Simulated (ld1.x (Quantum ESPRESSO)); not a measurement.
Run report: Pa, pseudopotential generation

- system: protactinium (Pa, Z = 91), core [Xe] 4f14 5d10, reference valence 5f2 6s2 6p6 6d1 7s1.75 7p0.25, valence charge 13.
- method: ultrasoft potential, PBE, scalar-relativistic, made with ld1.x (Quantum ESPRESSO) 7.5

## The input
```
 &input
   title='Pa', zed=91., rel=1, dft='PBE', iswitch=3,
   config='[Rn] 5f2 6d1 7s1.75 7p0.25',
   nld=4, rlderiv=3.20, eminld=-5.0, emaxld=5.0, deld=0.02
 /
 &inputp
   pseudotype=3, tm=.true., lloc=-2, rcloc=1.60,
   nlcc=.false.,
   file_pseudopw='Pa.UPF', file_wfcaegen='ae.wfc', file_wfcncgen='nc.wfc', file_beta='beta', file_chi='chi', file_wfcusgen='us.wfc'
 /
8
6S  1  0   2.00   0.00  2.55  2.95  0.0
7S  2  0   1.75   0.00  2.55  2.95  0.0
6P  2  1   6.00   0.00  2.40  2.60  0.0
7P  3  1   0.25   0.00  2.40  2.60  0.0
6D  3  2   1.00   0.00  0.85  1.05  0.0
6D  3  2   0.00   0.45  0.85  1.05  0.0
5F  4  3   2.00   0.00  1.20  1.55  0.0
5F  4  3   0.00   0.50  1.20  1.55  0.0
 &test
   configts(1)='5f2 6s2 6p6 6d1 7s1.75 7p0.25'
 /
```

Hardware: 1 CPU thread, shared host.

Run as:
```bash
ld1.x < Pa.in > Pa.out
```

## The program's output
```
     Program LD1 v.7.5
     --------------------------- All-electron run ----------------------------

     Pa
     scalar relativistic calculation

     atomic number is 91.00
     dft =PBE   lsd =0 sic =0 latt =0  beta=0.20 tr2=1.0E-14
     Exchange-correlation= PBE
                           (   1   4   3   4   0   0   0)
     mesh =1291 r(mesh) = 100.90107 a.u. xmin = -7.00 dx = 0.01250
     1 Ry =  13.60569312 eV, c = 137.03599908

     n l     nl                  e(Ry)          e(Ha)          e(eV)
     1 0     1S 1( 2.00)     -8309.3938     -4154.6969   -113055.0626
     2 0     2S 1( 2.00)     -1547.1341      -773.5670    -21049.8313
     2 1     2P 1( 6.00)     -1289.2412      -644.6206    -17541.0202
     3 0     3S 1( 2.00)      -389.1191      -194.5595     -5294.2344
     3 1     3P 1( 6.00)      -317.3644      -158.6822     -4317.9625
     4 0     4S 1( 2.00)       -98.4250       -49.2125     -1339.1407
     4 1     4P 1( 6.00)       -74.9886       -37.4943     -1020.2712
     3 2     3D 1(10.00)      -254.2799      -127.1400     -3459.6544
     5 0     5S 1( 2.00)       -21.6819       -10.8409      -294.9970
     5 1     5P 1( 6.00)       -14.4987        -7.2494      -197.2649
     4 2     4D 1(10.00)       -51.1091       -25.5546      -695.3750
     6 0     6S 1( 2.00)        -3.3829        -1.6914       -46.0265
     5 2     5D 1(10.00)        -6.8688        -3.4344       -93.4543
     4 3     4F 1(14.00)       -25.6676       -12.8338      -349.2254
     6 1     6P 1( 6.00)        -1.6720        -0.8360       -22.7485
     5 3     5F 1( 2.00)        -0.1977        -0.0989        -2.6902
     6 2     6D 1( 1.00)        -0.1938        -0.0969        -2.6367
     7 0     7S 1( 1.75)        -0.3220        -0.1610        -4.3804
     7 1     7P 1( 0.25)        -0.0983        -0.0491        -1.3372

     final scf error:  9.8E-15 reached in  35 iterations

     Etot =  -54411.777138 Ry,  -27205.888569 Ha, -740309.942018 eV

     Ekin =   63786.943715 Ry,   31893.471858 Ha,  867865.581443 eV
     Encl = -137563.338734 Ry,  -68781.669367 Ha,-1871644.571784 eV
     Eh   =   20289.945028 Ry,   10144.972514 Ha,  276058.765538 eV
     Exc  =    -925.327148 Ry,    -462.663574 Ha,  -12589.717215 eV

     normalization and overlap integrals

     s(1S/1S) =  1.000000  <r> =   0.0139  <r2> =    0.0003  r(max) =   0.0082
     s(2S/2S) =  1.000000  <r> =   0.0582  <r2> =    0.0040  r(max) =   0.0492
     s(2P/2P) =  1.000000  <r> =   0.0541  <r2> =    0.0036  r(max) =   0.0419
     s(3S/3S) =  1.000000  <r> =   0.1502  <r2> =    0.0258  r(max) =   0.1390
     s(3P/3P) =  1.000000  <r> =   0.1543  <r2> =    0.0276  r(max) =   0.1407
     s(4S/4S) =  1.000000  <r> =   0.3258  <r2> =    0.1197  r(max) =   0.3093
     s(4P/4P) =  1.000000  <r> =   0.3506  <r2> =    0.1395  r(max) =   0.3293
     s(3D/3D) =  1.000000  <r> =   0.1403  <r2> =    0.0230  r(max) =   0.1152
     s(5S/5S) =  1.000000  <r> =   0.6818  <r2> =    0.5194  r(max) =   0.6467
     s(5P/5P) =  1.000000  <r> =   0.7680  <r2> =    0.6617  r(max) =   0.7147
     s(4D/4D) =  1.000000  <r> =   0.3642  <r2> =    0.1526  r(max) =   0.3334
     s(6S/6S) =  1.000000  <r> =   1.5090  <r2> =    2.5430  r(max) =   1.3863
     s(5D/5D) =  1.000000  <r> =   0.9067  <r2> =    0.9337  r(max) =   0.8201
     s(4F/4F) =  1.000000  <r> =   0.3622  <r2> =    0.1539  r(max) =   0.2906
     s(6P/6P) =  1.000000  <r> =   1.8628  <r2> =    3.9062  r(max) =   1.6514
     s(5F/5F) =  1.000000  <r> =   1.6084  <r2> =    3.3351  r(max) =   1.1070
     s(6D/6D) =  1.000000  <r> =   3.2997  <r2> =   13.0369  r(max) =   2.4636
     s(7S/7S) =  1.000000  <r> =   4.1136  <r2> =   19.1216  r(max) =   3.5400
     s(7P/7P) =  1.000000  <r> =   6.1243  <r2> =   43.1007  r(max) =   5.0236

     ------------------------ End of All-electron run ------------------------

     --------------------- Generating US pseudopotential ---------------------

      Generating local potential from pseudized AE potential:
      Matching radius rcloc =   1.6000
      Enforcing V''(0)=0 (lloc=-2)

      Local pseudo, rcloc= 1.591 Estimated cut-off energy=    12.45 Ry

      Wfc   6S  rcut= 2.558  Using Troullier-Martins method
      Wfc-us  6S rcutus= 2.972  Estimated cut-off energy=     6.67 Ry

      Wfc   7S  rcut= 2.558  Using Troullier-Martins method
      Wfc-us  7S rcutus= 2.972  Estimated cut-off energy=    13.53 Ry

      Wfc   6P  rcut= 2.373  Using Troullier-Martins method
      Wfc-us  6P rcutus= 2.623  Estimated cut-off energy=    12.26 Ry

      Wfc   7P  rcut= 2.373  Using Troullier-Martins method
      Wfc-us  7P rcutus= 2.623  Estimated cut-off energy=    21.62 Ry

      Wfc   6D  rcut= 0.851  Using Troullier-Martins method
      Wfc-us  6D rcutus= 1.040  Estimated cut-off energy=   137.16 Ry

      Wfc   6D  rcut= 0.851  Using Troullier-Martins method
      Wfc-us  6D rcutus= 1.040  Estimated cut-off energy=   141.38 Ry

      Wfc   5F  rcut= 1.208  Using Troullier-Martins method
      Wfc-us  5F rcutus= 1.551  Estimated cut-off energy=    64.75 Ry

      Wfc   5F  rcut= 1.208  Using Troullier-Martins method
      Wfc-us  5F rcutus= 1.551  Estimated cut-off energy=    67.52 Ry

       Warning: n=3, l=2 expected 0 nodes, found 1
       Setting wfc to zero for this iteration
       (This warning will only be printed once per wavefunction)

       Zero norm: self consistency problem; state:  4 (l=  2, j=0.0)

     ------------------- End of pseudopotential generation -------------------

     --------------------------- All-electron run ----------------------------

     Pa
     scalar relativistic calculation

     atomic number is 91.00
     dft =PBE   lsd =0 sic =0 latt =0  beta=0.20 tr2=1.0E-14
     Exchange-correlation= PBE
                           (   1   4   3   4   0   0   0)
     mesh =1291 r(mesh) = 100.90107 a.u. xmin = -7.00 dx = 0.01250
     1 Ry =  13.60569312 eV, c = 137.03599908

     n l     nl                  e(Ry)          e(Ha)          e(eV)
     1 0     1S 1( 2.00)     -8309.3938     -4154.6969   -113055.0626
     2 0     2S 1( 2.00)     -1547.1341      -773.5670    -21049.8313
     2 1     2P 1( 6.00)     -1289.2412      -644.6206    -17541.0202
     3 0     3S 1( 2.00)      -389.1191      -194.5595     -5294.2344
     3 1     3P 1( 6.00)      -317.3644      -158.6822     -4317.9625
     4 0     4S 1( 2.00)       -98.4250       -49.2125     -1339.1407
     4 1     4P 1( 6.00)       -74.9886       -37.4943     -1020.2712
     3 2     3D 1(10.00)      -254.2799      -127.1400     -3459.6544
     5 0     5S 1( 2.00)       -21.6819       -10.8409      -294.9970
     5 1     5P 1( 6.00)       -14.4987        -7.2494      -197.2649
     4 2     4D 1(10.00)       -51.1091       -25.5546      -695.3750
     6 0     6S 1( 2.00)        -3.3829        -1.6914       -46.0265
     5 2     5D 1(10.00)        -6.8688        -3.4344       -93.4543
     4 3     4F 1(14.00)       -25.6676       -12.8338      -349.2254
     6 1     6P 1( 6.00)        -1.6720        -0.8360       -22.7485
     5 3     5F 1( 2.00)        -0.1977        -0.0989        -2.6902
     6 2     6D 1( 1.00)        -0.1938        -0.0969        -2.6367
     7 0     7S 1( 1.75)        -0.3220        -0.1610        -4.3804
     7 1     7P 1( 0.25)        -0.0983        -0.0491        -1.3372

     final scf error:  9.8E-15 reached in  35 iterations

     Etot =  -54411.777138 Ry,  -27205.888569 Ha, -740309.942018 eV

     Ekin =   63786.943715 Ry,   31893.471858 Ha,  867865.581443 eV
     Encl = -137563.338734 Ry,  -68781.669367 Ha,-1871644.571784 eV
     Eh   =   20289.945028 Ry,   10144.972514 Ha,  276058.765538 eV
     Exc  =    -925.327148 Ry,    -462.663574 Ha,  -12589.717215 eV

     normalization and overlap integrals

     s(1S/1S) =  1.000000  <r> =   0.0139  <r2> =    0.0003  r(max) =   0.0082
     s(2S/2S) =  1.000000  <r> =   0.0582  <r2> =    0.0040  r(max) =   0.0492
     s(2P/2P) =  1.000000  <r> =   0.0541  <r2> =    0.0036  r(max) =   0.0419
     s(3S/3S) =  1.000000  <r> =   0.1502  <r2> =    0.0258  r(max) =   0.1390
     s(3P/3P) =  1.000000  <r> =   0.1543  <r2> =    0.0276  r(max) =   0.1407
     s(4S/4S) =  1.000000  <r> =   0.3258  <r2> =    0.1197  r(max) =   0.3093
     s(4P/4P) =  1.000000  <r> =   0.3506  <r2> =    0.1395  r(max) =   0.3293
     s(3D/3D) =  1.000000  <r> =   0.1403  <r2> =    0.0230  r(max) =   0.1152
     s(5S/5S) =  1.000000  <r> =   0.6818  <r2> =    0.5194  r(max) =   0.6467
     s(5P/5P) =  1.000000  <r> =   0.7680  <r2> =    0.6617  r(max) =   0.7147
     s(4D/4D) =  1.000000  <r> =   0.3642  <r2> =    0.1526  r(max) =   0.3334
     s(6S/6S) =  1.000000  <r> =   1.5090  <r2> =    2.5430  r(max) =   1.3863
     s(5D/5D) =  1.000000  <r> =   0.9067  <r2> =    0.9337  r(max) =   0.8201
     s(4F/4F) =  1.000000  <r> =   0.3622  <r2> =    0.1539  r(max) =   0.2906
     s(6P/6P) =  1.000000  <r> =   1.8628  <r2> =    3.9062  r(max) =   1.6514
     s(5F/5F) =  1.000000  <r> =   1.6084  <r2> =    3.3351  r(max) =   1.1070
     s(6D/6D) =  1.000000  <r> =   3.2997  <r2> =   13.0369  r(max) =   2.4636
     s(7S/7S) =  1.000000  <r> =   4.1136  <r2> =   19.1216  r(max) =   3.5400
     s(7P/7P) =  1.000000  <r> =   6.1243  <r2> =   43.1007  r(max) =   5.0236

     ------------------------ End of All-electron run ------------------------

     Computing logarithmic derivative in   3.18327

       Warning: n=1, l=0 expected 0 nodes, found 1
       Setting wfc to zero for this iteration
       (This warning will only be printed once per wavefunction)

       Zero norm: self consistency problem; state:  4 (l=  2, j=0.0)

       Warning: n=2, l=0 expected 1 nodes, found 2
       Setting wfc to zero for this iteration
       (This warning will only be printed once per wavefunction)

       Zero norm: self consistency problem; state:  4 (l=  2, j=0.0)
       Zero norm: self consistency problem; state:  5 (l=  0, j=0.0)

       Warning: n=2, l=1 expected 0 nodes, found 2
       Setting wfc to zero for this iteration
       (This warning will only be printed once per wavefunction)

       Zero norm: self consistency problem; state:  4 (l=  2, j=0.0)
       Zero norm: self consistency problem; state:  5 (l=  0, j=0.0)
       Zero norm: self consistency problem; state:  4 (l=  2, j=0.0)
       Zero norm: self consistency problem; state:  5 (l=  0, j=0.0)
       Zero norm: self consistency problem; state:  4 (l=  2, j=0.0)
       Zero norm: self consistency problem; state:  5 (l=  0, j=0.0)

       Warning: n=4, l=3 expected 0 nodes, found 1
       Setting wfc to zero for this iteration
       (This warning will only be printed once per wavefunction)

       Zero norm: self consistency problem; state:  1 (l=  3, j=0.0)
       Zero norm: self consistency problem; state:  2 (l=  0, j=0.0)
       Zero norm: self consistency problem; state:  4 (l=  2, j=0.0)
       Zero norm: self consistency problem; state:  5 (l=  0, j=0.0)

 %%%%%%%%%%%%%%%%%%%%%%%%%%%%%%%%%%%%%%%%%%%%%%%%%%%%%%%%%%%%%%%%%%%%%%%%%%%%%%
     Error in routine chargeps (1):
     negative rho
 %%%%%%%%%%%%%%%%%%%%%%%%%%%%%%%%%%%%%%%%%%%%%%%%%%%%%%%%%%%%%%%%%%%%%%%%%%%%%%

     stopping ...
```

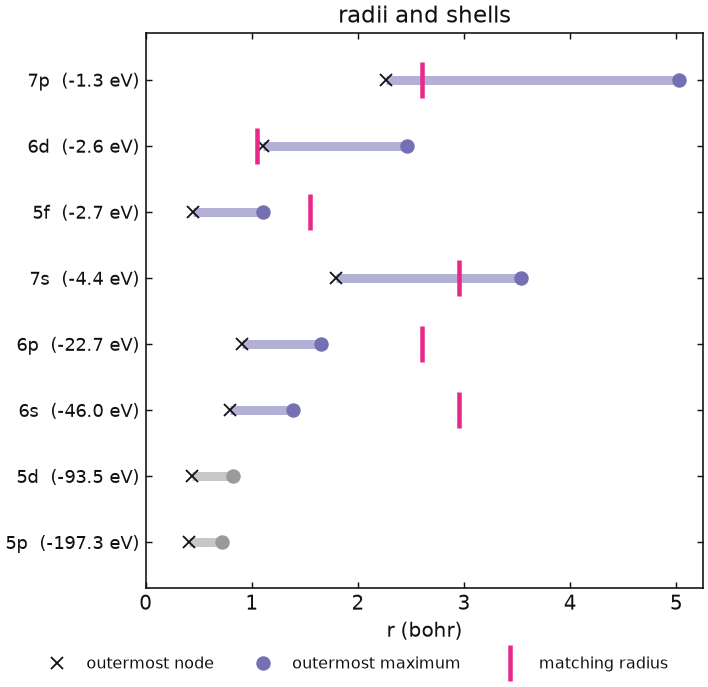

**Figure 1.** Outer shells of the all-electron reference atom: each bar runs from the outermost node (or the nucleus) to the outermost maximum of u(r); the tick is the radius chosen for the pseudo-wave. Shells without a tick have no pseudo-wave of their own. Levels, nodes and maxima are from ld1.x, scalar-relativistic.

- Radii against the shells: 6s: 2.95 bohr, outside the maximum; 6p: 2.60 bohr, outside the maximum; 7s: 2.95 bohr, between node and maximum; 5f: 1.55 bohr, outside the maximum; 6d: 1.05 bohr, inside the outermost node; 7p: 2.60 bohr, between node and maximum.

## What the run reported

- outcome: ended with an error
- wall time: 0.85 s

## Diagnosis

The generator stopped with the message “chargeps: negative rho”. In words: the spherical valence density built from the smooth waves and the augmentation charge turned negative at some radius. The 6d radius (0.850 bohr) lies inside the outermost all-electron node (1.102 bohr).
